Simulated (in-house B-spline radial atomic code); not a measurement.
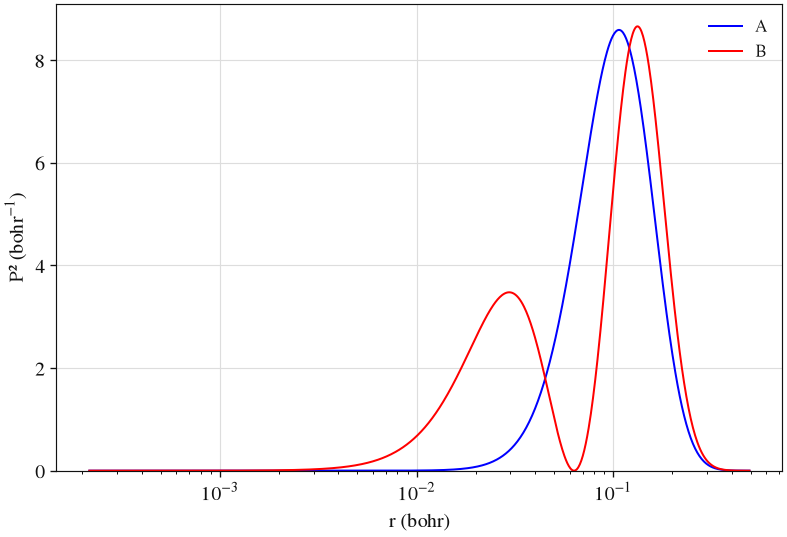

The U⁷³⁺ ion; electrons: [Ar] 3d1 (high spin). Theory: scalar-relativistic (spin-free one-electron X2C) SCAN, spin-polarised, spherical fractional occupations, Fermi nucleus, basis-set limit (computed with an in-house B-spline radial code). Radial functions and radii carry no picture-change correction.

```
Z = 92
electrons = 19.0
configuration = [Ar] 3d1
hamiltonian = x2c
method = scan,scan
spin_polarised = True
nucleus = fermi
rms_radius = 5.8571
mass_number = 238
atomic_mass = 238.050786936
speed_of_light = 137.035999084
```

The plot shows the radial probability densities P² of 3p up and 3d up.

### Which curve belongs to which orbital?

A is 3d up; B is 3p up. 3d up: outer maximum at 0.107 bohr, ⟨r⟩ = 0.127 bohr, 0 nodes, eigenvalue −8993 eV; 3p up: outer maximum at 0.133 bohr, ⟨r⟩ = 0.141 bohr, 1 node, eigenvalue −9787 eV.

The run behind this took 0.18 s (wall time) on one thread (processor not recorded).
